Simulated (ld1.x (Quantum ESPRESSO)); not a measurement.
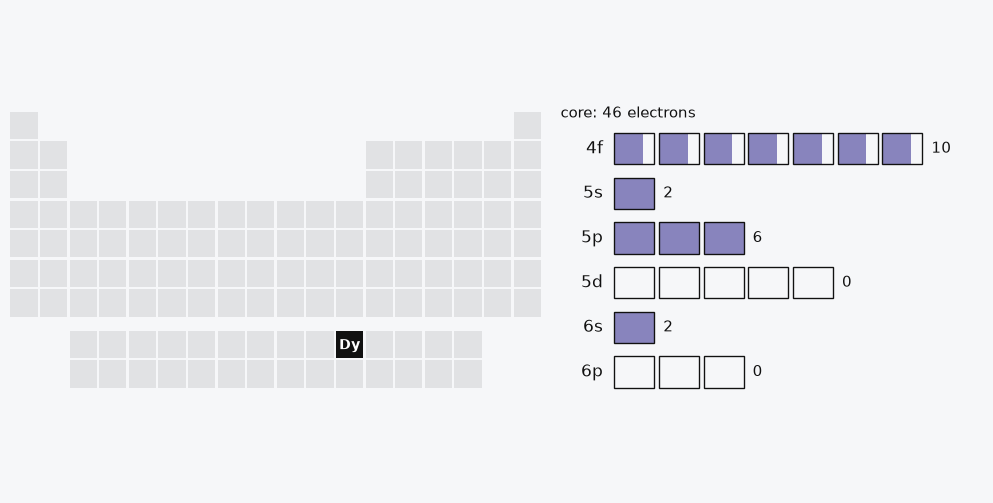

Left, the place of dysprosium in the periodic table; right, the valence shells of the reference configuration: a box for each of the 2l + 1 orbitals, shaded by the share of the shell that is filled, with the electron count at the right.

# Pseudopotential generation for Dy (part 1 of 2)

- system: dysprosium (Dy, Z = 66), core [Kr] 4d10, reference valence 4f10 5s2 5p6 5d0 6s2 6p0, valence charge 20.
- method: PAW potential, PBE, fully relativistic, made with ld1.x (Quantum ESPRESSO) 7.5

### Summary

- outcome: generated
- configuration tests: test run stopped at test 3 of 7 (negative rho)
- largest excitation error among the tests solved: +24 meV (all-electron minus pseudo) for 4f10 5s2 5p6 5d0 6s0 6p0
- range over which the phases arctan(r u′/u) at the test radius agree within 0.05 rad (a looser test near the poles than one of phase shifts): s: over the whole range computed; p3/2: up to about 2.1 Ry; d3/2: up to about 0.2 Ry; d5/2: up to about 0.2 Ry; f7/2: up to about 2.7 Ry; p1/2: not judged; f5/2: not judged
- hardware: 1 CPU thread, shared host
- wall time: 5.9 s

### Remarks

No test for ghost states or cutoffs was run on this potential, so its soundness isn't shown.

### The input
```
 &input
   title='Dy', zed=66., rel=2, dft='PBE', iswitch=3,
   config='[Xe] 4f10 5d0 6s2 6p0', rel_dist='average',
   nld=7, rlderiv=4.35, eminld=-6.0, emaxld=5.0, deld=0.02
 /
 &inputp
   pseudotype=3, lpaw=.true., tm=.true., lloc=-2, rcloc=2.55,
   nlcc=.true., new_core_ps=.true.,
   which_augfun='BESSEL', rmatch_augfun=0.75,
   file_pseudopw='Dy.UPF', file_wfcaegen='ae.wfc', file_wfcncgen='nc.wfc', file_beta='beta', file_chi='chi', file_wfcusgen='us.wfc'
 /
8
5S  1  0   2.00   0.00  1.70  2.00  0.0
6S  2  0   2.00   0.00  1.70  2.00  0.0
5P  2  1   6.00   0.00  2.45  2.70  0.0
6P  3  1   0.00   0.00  2.45  2.70  0.0
5D  3  2   0.00   0.00  3.25  4.00  0.0
5D  3  2   0.00   4.60  3.25  4.00  0.0
4F  4  3  10.00   0.00  1.00  1.25  0.0
4F  4  3   0.00   1.30  1.00  1.25  0.0
 &test
   configts(1)='4f10 5s2 5p6 5d0 6s2 6p0'
 /
```

### Input of the test run
```
 &input
   title='Dy', zed=66., rel=2, dft='PBE', iswitch=2,
   config='[Xe] 4f10 5d0 6s2 6p0', rel_dist='average'
 /
 &test
   file_pseudo='Dy.UPF', nconf=8,
   configts(1)='4f10 5s2 5p6 5d0 6s2 6p0',
   configts(2)='4f10 5s2 5p6 5d0 6s1 6p0',
   configts(3)='4f10 5s2 5p6 5d0 6s0 6p0',
   configts(4)='4f9 5s2 5p6 5d0 6s0 6p0',
   configts(5)='4f10 5s2 5p6 5d0 6s0 6p1',
   configts(6)='4f8 5s2 5p6 5d0 6s0 6p0',
   configts(7)='4f10 5s2 5p6 5d1 6s1 6p0',
   configts(8)='4f10 5s1 5p6 5d0 6s2 6p0'
 /
```

Command:
```bash
ld1.x < Dy.in > Dy.out
```

### The program's output
```
     Program LD1 v.7.5
 classical turning point too close to mesh           4           3           3
 classical turning point too close to mesh           4           3          -4
 classical turning point too close to mesh           5           2           2
 classical turning point too close to mesh           5           2          -3
     --------------------------- All-electron run ----------------------------

     Dy
     dirac relativistic calculation

     atomic number is 66.00
     dft =PBE   lsd =0 sic =0 latt =0  beta=0.20 tr2=1.0E-14
     Exchange-correlation= PBE
                           (   1   4   3   4   0   0   0)
     mesh =1265 r(mesh) = 100.51885 a.u. xmin = -7.00 dx = 0.01250
     1 Ry =  13.60569312 eV, c = 137.03599908

     n l j   nl                  e(Ry)          e(Ha)          e(eV)
     Spin orbit split results
     1 0 0.5 1S 1( 2.00)     -3939.7314     -1969.8657    -53602.7762
     2 0 0.5 2S 1( 2.00)      -655.6950      -327.8475     -8921.1846
     2 1 0.5 2P 1( 2.00)      -623.5430      -311.7715     -8483.7342
     2 1 1.5 2P 1( 4.00)      -564.7247      -282.3623     -7683.4708
     3 0 0.5 3S 1( 2.00)      -145.9480       -72.9740     -1985.7235
     3 1 0.5 3P 1( 2.00)      -131.9368       -65.9684     -1795.0913
     3 1 1.5 3P 1( 4.00)      -119.7215       -59.8607     -1628.8936
     4 0 0.5 4S 1( 2.00)       -28.8671       -14.4335      -392.7566
     4 1 0.5 4P 1( 2.00)       -23.3420       -11.6710      -317.5838
     4 1 1.5 4P 1( 4.00)       -20.6124       -10.3062      -280.4463
     3 2 1.5 3D 1( 4.00)       -95.6672       -47.8336     -1301.6187
     3 2 2.5 3D 1( 6.00)       -93.0001       -46.5001     -1265.3310
     5 0 0.5 5S 1( 2.00)        -3.5892        -1.7946       -48.8331
     5 1 0.5 5P 1( 2.00)        -2.1068        -1.0534       -28.6649
     5 1 1.5 5P 1( 4.00)        -1.7631        -0.8815       -23.9876
     4 2 1.5 4D 1( 4.00)       -11.5221        -5.7611      -156.7662
     4 2 2.5 4D 1( 6.00)       -11.0279        -5.5139      -150.0421
     4 3 2.5 4F 1( 4.29)        -0.2645        -0.1323        -3.5988
     4 3 3.5 4F 1( 5.71)        -0.2001        -0.1000        -2.7218
     5 2 1.5 5D 1( 0.00)        -0.0948        -0.0474        -1.2895
     5 2 2.5 5D 1( 0.00)        -0.0810        -0.0405        -1.1027
     6 0 0.5 6S 1( 2.00)        -0.2754        -0.1377        -3.7476
     6 1 0.5 6P 1( 0.00)        -0.0966        -0.0483        -1.3140
     6 1 1.5 6P 1( 0.00)        -0.0808        -0.0404        -1.0998
     Averaged results
     1 0     1S 1( 2.00)     -3939.7314     -1969.8657    -53602.7762
     2 0     2S 1( 2.00)      -655.6950      -327.8475     -8921.1846
     2 1     2P 1( 6.00)      -584.3308      -292.1654     -7950.2253
     3 0     3S 1( 2.00)      -145.9480       -72.9740     -1985.7235
     3 1     3P 1( 6.00)      -123.7932       -61.8966     -1684.2928
     4 0     4S 1( 2.00)       -28.8671       -14.4335      -392.7566
     4 1     4P 1( 6.00)       -21.5223       -10.7611      -292.8255
     3 2     3D 1(10.00)       -94.0670       -47.0335     -1279.8461
     5 0     5S 1( 2.00)        -3.5892        -1.7946       -48.8331
     5 1     5P 1( 6.00)        -1.8776        -0.9388       -25.5467
     4 2     4D 1(10.00)       -11.2256        -5.6128      -152.7318
     4 3     4F 1(10.00)        -0.2277        -0.1138        -3.0977
     5 2     5D 1( 0.00)        -0.0865        -0.0433        -1.1774
     6 0     6S 1( 2.00)        -0.2754        -0.1377        -3.7476
     6 1     6P 1( 0.00)        -0.0861        -0.0430        -1.1712

     final scf error:  6.9E-15 reached in  32 iterations

     Etot =  -24336.467778 Ry,  -12168.233889 Ha, -331114.512282 eV

     Ekin =   26700.351667 Ry,   13350.175833 Ha,  363276.791052 eV
     Encl =  -60014.358397 Ry,  -30007.179198 Ha, -816536.943322 eV
     Eh   =    9506.446417 Ry,    4753.223208 Ha,  129341.792639 eV
     Exc  =    -528.907464 Ry,    -264.453732 Ha,   -7196.152651 eV

     normalization and overlap integrals

     s(1S/1S) =  1.000000  <r> =   0.0211  <r2> =    0.0006  r(max) =   0.0134
     s(2S/2S) =  1.000000  <r> =   0.0892  <r2> =    0.0095  r(max) =   0.0760
     s(2P/2P) =  1.000000  <r> =   0.0744  <r2> =    0.0068  r(max) =   0.0577
     s(2P/2P) =  1.000000  <r> =   0.0814  <r2> =    0.0081  r(max) =   0.0638
     s(3S/3S) =  1.000000  <r> =   0.2341  <r2> =    0.0628  r(max) =   0.2145
     s(3P/3P) =  1.000000  <r> =   0.2238  <r2> =    0.0583  r(max) =   0.2040
     s(3P/3P) =  1.000000  <r> =   0.2371  <r2> =    0.0652  r(max) =   0.2145
     s(4S/4S) =  1.000000  <r> =   0.5298  <r2> =    0.3171  r(max) =   0.4955
     s(4P/4P) =  1.000000  <r> =   0.5404  <r2> =    0.3326  r(max) =   0.4955
     s(4P/4P) =  1.000000  <r> =   0.5709  <r2> =    0.3710  r(max) =   0.5275
     s(3D/3D) =  1.000000  <r> =   0.2096  <r2> =    0.0517  r(max) =   0.1712
     s(3D/3D) =  1.000000  <r> =   0.2138  <r2> =    0.0536  r(max) =   0.1734
     s(5S/5S) =  1.000000  <r> =   1.3021  <r2> =    1.9112  r(max) =   1.1593
     s(5P/5P) =  1.000000  <r> =   1.4731  <r2> =    2.4739  r(max) =   1.2653
     s(5P/5P) =  1.000000  <r> =   1.5815  <r2> =    2.8562  r(max) =   1.3470
     s(4D/4D) =  1.000000  <r> =   0.6035  <r2> =    0.4231  r(max) =   0.5275
     s(4D/4D) =  1.000000  <r> =   0.6144  <r2> =    0.4384  r(max) =   0.5408
     s(4F/4F) =  1.000000  <r> =   0.8700  <r2> =    1.0566  r(max) =   0.5341
     s(4F/4F) =  1.000000  <r> =   0.8931  <r2> =    1.1321  r(max) =   0.5408
     s(5D/5D) =  1.000000  <r> =   3.4062  <r2> =   15.0473  r(max) =   2.0603
     s(5D/5D) =  1.000000  <r> =   3.6045  <r2> =   16.9060  r(max) =   2.1659
     s(6S/6S) =  1.000000  <r> =   4.1148  <r2> =   19.3156  r(max) =   3.4828
     s(6P/6P) =  1.000000  <r> =   5.6620  <r2> =   37.1240  r(max) =   4.5853
     s(6P/6P) =  1.000000  <r> =   6.0716  <r2> =   42.6732  r(max) =   4.8810

     ------------------------ End of All-electron run ------------------------

     --------------------- Generating PAW atomic setup --------------------

      Generating local potential from pseudized AE potential:
      Matching radius rcloc =   2.5500
      Enforcing V''(0)=0 (lloc=-2)

      Local pseudo, rcloc= 2.548 Estimated cut-off energy=     4.97 Ry

      Computing core charge for nlcc:

       r > 0.75 : true rho core
      Core charge pseudized with two Bessel functions
      Integrated core pseudo-charge :  27.02

     Fully relativistic calculation: |psi|^2

     Wfc 5S LC norm =  0.99972018 SC norm =  0.00027982 missing  0.00000000
     Speed at rcutus      0.569 a.u.,  v/c =  0.004155,  (v/c)^2 = -0.00001726

     Wfc 6S LC norm =  0.99997384 SC norm =  0.00002524 missing  0.00000093
     Speed at rcutus      0.326 a.u.,  v/c =  0.002376,  (v/c)^2 =  0.00000564

     Wfc 5P LC norm =  0.99978225 SC norm =  0.00021775 missing  0.00000000
     Speed at rcutus      0.280 a.u.,  v/c =  0.002045,  (v/c)^2 = -0.00000418

     Wfc 5P LC norm =  0.99981024 SC norm =  0.00018975 missing  0.00000001
     Speed at rcutus      0.281 a.u.,  v/c =  0.002051,  (v/c)^2 = -0.00000420

     Wfc 6P LC norm =  0.99998704 SC norm =  0.00001289 missing  0.00000008
     Speed at rcutus      0.249 a.u.,  v/c =  0.001820,  (v/c)^2 =  0.00000331

     Wfc 6P LC norm =  0.99998858 SC norm =  0.00000975 missing  0.00000167
     Speed at rcutus      0.196 a.u.,  v/c =  0.001432,  (v/c)^2 =  0.00000205

     Wfc 5D LC norm =  0.99995291 SC norm =  0.00004707 missing  0.00000001
     Speed at rcutus      0.246 a.u.,  v/c =  0.001795,  (v/c)^2 =  0.00000322

     Wfc 5D LC norm =  0.99995776 SC norm =  0.00004079 missing  0.00000144
     Speed at rcutus      0.255 a.u.,  v/c =  0.001862,  (v/c)^2 =  0.00000347

     Wfc 4F LC norm =  0.99943031 SC norm =  0.00056969 missing  0.00000000
     Speed at rcutus      1.461 a.u.,  v/c =  0.010664,  (v/c)^2 =  0.00011372

     Wfc 4F LC norm =  0.99944548 SC norm =  0.00055450 missing  0.00000002
     Speed at rcutus      1.487 a.u.,  v/c =  0.010849,  (v/c)^2 =  0.00011769
      Wfc-us  5S rcutus= 1.984  Estimated cut-off energy=    13.78 Ry
      Wfc-us  6S rcutus= 1.984  Estimated cut-off energy=    27.29 Ry
      Wfc-us  5P rcutus= 2.679  Estimated cut-off energy=    12.16 Ry
      Wfc-us  5P rcutus= 2.679  Estimated cut-off energy=    11.99 Ry
      Wfc-us  6P rcutus= 2.679  Estimated cut-off energy=    22.79 Ry
      Wfc-us  6P rcutus= 2.679  Estimated cut-off energy=    22.38 Ry
      Wfc-us  5D rcutus= 3.996  Estimated cut-off energy=     7.18 Ry
      Wfc-us  5D rcutus= 3.996  Estimated cut-off energy=     7.16 Ry
      Wfc-us  5D rcutus= 3.996  Estimated cut-off energy=     7.13 Ry
      Wfc-us  5D rcutus= 3.996  Estimated cut-off energy=     7.02 Ry
      Wfc-us  4F rcutus= 1.265  Estimated cut-off energy=    98.99 Ry
      Wfc-us  4F rcutus= 1.265  Estimated cut-off energy=    98.87 Ry
      Wfc-us  4F rcutus= 1.265  Estimated cut-off energy=   141.25 Ry
      Wfc-us  4F rcutus= 1.265  Estimated cut-off energy=   136.47 Ry

     Required augmentation: BESSEL   radius:    0.750000
     Suggested rho cutoff for augmentation: 269.12 Ry

     Estimated PAW energy = -780.065507 Ryd

     The PAW screened D coefficients
    -1.57709    -0.28520     0.00000     0.00000     0.00000     0.00000
     0.00000     0.00000     0.00000     0.00000     0.00000     0.00000
     0.00000     0.00000
    -0.28520    -0.16825     0.00000     0.00000     0.00000     0.00000
     0.00000     0.00000     0.00000     0.00000     0.00000     0.00000
     0.00000     0.00000
     0.00000     0.00000    -1.96012     0.00000    -0.33152     0.00000
     0.00000     0.00000     0.00000     0.00000     0.00000     0.00000
     0.00000     0.00000
     0.00000     0.00000     0.00000    -1.53175     0.00000    -0.26999
     0.00000     0.00000     0.00000     0.00000     0.00000     0.00000
     0.00000     0.00000
     0.00000     0.00000    -0.33152     0.00000    -0.59090     0.00000
     0.00000     0.00000     0.00000     0.00000     0.00000     0.00000
     0.00000     0.00000
     0.00000     0.00000     0.00000    -0.26999     0.00000    -0.33565
     0.00000     0.00000     0.00000     0.00000     0.00000     0.00000
     0.00000     0.00000
     0.00000     0.00000     0.00000     0.00000     0.00000     0.00000
    -0.14746     0.00000     0.08344     0.00000     0.00000     0.00000
     0.00000     0.00000
     0.00000     0.00000     0.00000     0.00000     0.00000     0.00000
     0.00000    -0.12863     0.00000     0.07710     0.00000     0.00000
     0.00000     0.00000
     0.00000     0.00000     0.00000     0.00000     0.00000     0.00000
     0.08344     0.00000    -0.11454     0.00000     0.00000     0.00000
     0.00000     0.00000
     0.00000     0.00000     0.00000     0.00000     0.00000     0.00000
     0.00000     0.07710     0.00000    -0.09958     0.00000     0.00000
     0.00000     0.00000
     0.00000     0.00000     0.00000     0.00000     0.00000     0.00000
     0.00000     0.00000     0.00000     0.00000    -6.14852     0.00000
    -3.01594     0.00000
     0.00000     0.00000     0.00000     0.00000     0.00000     0.00000
     0.00000     0.00000     0.00000     0.00000     0.00000    -6.11204
     0.00000    -2.93282
     0.00000     0.00000     0.00000     0.00000     0.00000     0.00000
     0.00000     0.00000     0.00000     0.00000    -3.01594     0.00000
    -2.05126     0.00000
     0.00000     0.00000     0.00000     0.00000     0.00000     0.00000
     0.00000     0.00000     0.00000     0.00000     0.00000    -2.93282
     0.00000    -1.85000

     The PAW descreened D coefficients (US)
    -8.02108    -2.86443     0.00000     0.00000     0.00000     0.00000
     0.00000     0.00000     0.00000     0.00000     0.00000     0.00000
     0.00000     0.00000
    -2.86443    -1.16838     0.00000     0.00000     0.00000     0.00000
     0.00000     0.00000     0.00000     0.00000     0.00000     0.00000
     0.00000     0.00000
     0.00000     0.00000     5.50425     0.00000    -3.42163     0.00000
     0.00000     0.00000     0.00000     0.00000     0.00000     0.00000
     0.00000     0.00000
     0.00000     0.00000     0.00000     3.69414     0.00000    -2.63208
     0.00000     0.00000     0.00000     0.00000     0.00000     0.00000
     0.00000     0.00000
     0.00000     0.00000    -3.42163     0.00000    -3.85013     0.00000
     0.00000     0.00000     0.00000     0.00000     0.00000     0.00000
     0.00000     0.00000
     0.00000     0.00000     0.00000    -2.63208     0.00000    -2.39196
     0.00000     0.00000     0.00000     0.00000     0.00000     0.00000
     0.00000     0.00000
     0.00000     0.00000     0.00000     0.00000     0.00000     0.00000
     6.57816     0.00000     7.82028     0.00000     0.00000     0.00000
     0.00000     0.00000
     0.00000     0.00000     0.00000     0.00000     0.00000     0.00000
     0.00000     5.80062     0.00000     7.90039     0.00000     0.00000
     0.00000     0.00000
     0.00000     0.00000     0.00000     0.00000     0.00000     0.00000
     7.82028     0.00000   -15.10832     0.00000     0.00000     0.00000
     0.00000     0.00000
     0.00000     0.00000     0.00000     0.00000     0.00000     0.00000
     0.00000     7.90039     0.00000   -15.41081     0.00000     0.00000
     0.00000     0.00000
     0.00000     0.00000     0.00000     0.00000     0.00000     0.00000
     0.00000     0.00000     0.00000     0.00000    -0.31677     0.00000
     0.28352     0.00000
     0.00000     0.00000     0.00000     0.00000     0.00000     0.00000
     0.00000     0.00000     0.00000     0.00000     0.00000    -0.41498
     0.00000     0.36517
     0.00000     0.00000     0.00000     0.00000     0.00000     0.00000
     0.00000     0.00000     0.00000     0.00000     0.28352     0.00000
    -0.12384     0.00000
     0.00000     0.00000     0.00000     0.00000     0.00000     0.00000
     0.00000     0.00000     0.00000     0.00000     0.00000     0.36517
     0.00000     0.11560

     ------------------- End of pseudopotential generation -------------------

 classical turning point too close to mesh           4           3           3
 classical turning point too close to mesh           4           3          -4
 classical turning point too close to mesh           5           2           2
 classical turning point too close to mesh           5           2          -3
```

(Continued in part 2.)
